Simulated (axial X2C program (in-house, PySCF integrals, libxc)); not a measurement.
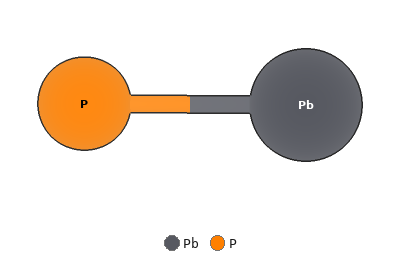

**Figure 1.** The molecule at the reference distance of 2.335 Å.

PbP⁻: relativistic diatomic calculation

System: PbP⁻, single determinant with Ω = 0.
Method: TPSS, two-component X2C with atomic mean-field Coulomb and Gaunt terms, Pb dyall-acv3z, P dyall-av3z (cores contracted) (axial X2C program (in-house, PySCF integrals, libxc)).

**The input**
```
{"zs": [82, 15], "q": -1, "bas": ["dyall-acv3z", "dyall-av3z"], "levels": ["PBE0", "HF", "TPSS"], "cc": true, "r0": 2.37, "thr": -1.0, "nmax": 90, "npts": 10, "nst": 2, "ntry": 6}
```

The line is the task of a batch: nuclear charges, charge, bases, the levels to run, a first guess of the distance and further settings. This report covers TPSS with spin-orbit coupling. The log is that of the reference distance 2.335 Å.

Hardware: 1 thread of Intel Xeon (Sapphire Rapids), 16 GiB of memory available, shared host.

Launched within a batch (the task file carries these settings):
```bash
python <driver script> task.json out
```

**The program's output**
```
two-component X2C + atomic mean field  TPSS
basis functions 240  fitting functions 1260  grid points 5084
iter        total energy     max residual
   1     -21233.733400876     2.42e-01
   2     -21233.735568462     1.13e-02
   3     -21233.736179432     2.44e-02
   4     -21233.736393478     2.17e-02
   5     -21233.736435934     8.13e-03
   6     -21233.736448676     2.96e-03
   7     -21233.736451310     2.36e-03
   8     -21233.736452015     8.33e-05
   9     -21233.736452052     2.77e-04
  10     -21233.736452066     1.79e-05
  11     -21233.736452066     1.10e-05
converged
one-electron -29604.46357346  Coulomb 8530.11385733  exact exchange 0.00000000  xc functional -417.89847907  nuclear repulsion 278.75287770  atomic mean-field constant -20.24113457
```

**The points of the curve**

```tsv
R (Å)	E (hartree)	dipole (D; origin at the first atom, positive when the second is positive)	highest filled (eV)	lowest empty (eV)
2.195	−21233.727813	−6.36	0.12	2.29
2.265	−21233.734061	−6.75	0.09	2.20
2.335	−21233.736452	−7.13	0.09	2.09
2.417	−21233.735552	−7.55	0.15	1.96
2.498	−21233.731759	−7.95	0.20	1.83
```

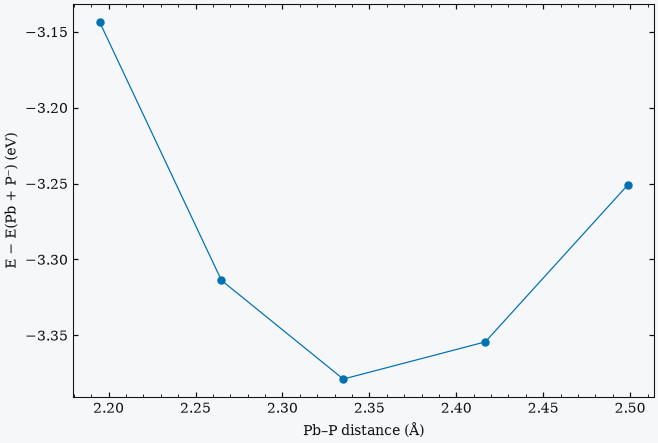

**Figure 2.** Energy at 5 bond lengths, for one set of occupations held fixed; the line joins the points. A polynomial of degree 3 through 5 points gives rₑ = 2.354 Å, ωₑ = 390.0 cm⁻¹ and Bₑ = 0.1128 cm⁻¹. The minimum lies 3.38 eV below Pb + P⁻, each computed as one determinant at the same level.

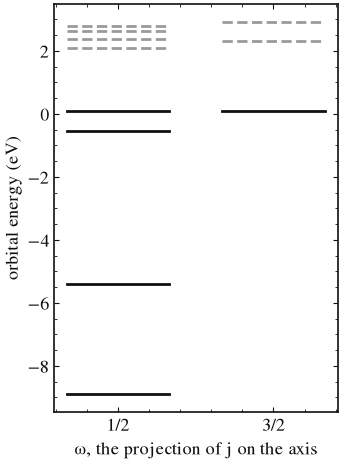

**Figure 3.** Orbital energies near the frontier at 2.33 Å, filled (solid) and empty (dashed); the Kramers partners at −ω are degenerate and not drawn. The highest filled spinor (3/2; 64 % P p, 28 % Pb p) lies at 0.09 eV, the lowest empty one (1/2; 44 % Pb p, 25 % P p) at 2.09 eV. A filled level above zero is held only by the finite basis .

**Summary**

- outcome: converged; a filled level lies above zero
- bond length rₑ: 2.354 Å
- ωₑ: 390.0 cm⁻¹
- energy at the minimum: −21233.73655 hartree
- depth below the fragments: 3.38 eV
- wall time: 11 s
- peak memory: 0.73 GiB

**Notes**

The highest filled level (TPSS, up to 0.20 eV) lies above zero. That is common for anions, where the functional's self-interaction leaves the outer electrons unbound; only the finite basis holds them, so such levels depend on it. To bear in mind: 5 of the 10 points asked for were kept.
